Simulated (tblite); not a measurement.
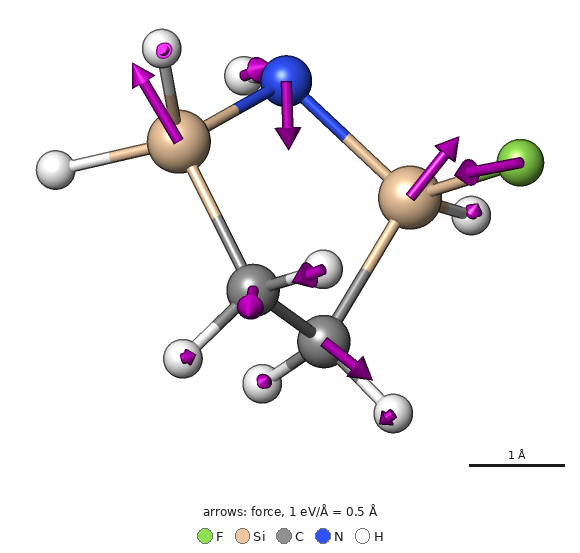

Starting geometry of C2H8FNSi2 with the computed forces as purple arrows. A ball-and-stick model, seen from a free direction.

These are results of GFN2-xTB geometry optimisation, gas phase in tblite, not measurements. 

Is this structure relaxed? If not, where do the atoms go?

It isn't relaxed: the largest force vector, on the F atom, is 2.04 eV/Å. The final displacements follow the starting forces only in part (cosine between the two patterns 0.30). The largest move after the best rigid fit is that of an H atom, 1.05 Å. By element the largest moves are H 1.05 Å, F 0.73 Å, N 0.23 Å, C 0.21 Å, Si 0.21 Å. Near-neighbour distances that change, for instance: F–Si 1.706 → 1.619 Å, N–Si 1.790 → 1.721 Å, C–Si 1.853 → 1.903 Å, N–Si 1.780 → 1.738 Å. Bond angles that change, for instance: Si–N–Si 101.5° → 117.7°, Si–N–H 111.2° → 121.1°, Si–N–H 112.1° → 121.2°. Among other motions, torsion angles change about C–Si by about 20°. The energy falls by 17.2 kcal/mol in 79 geometry steps.
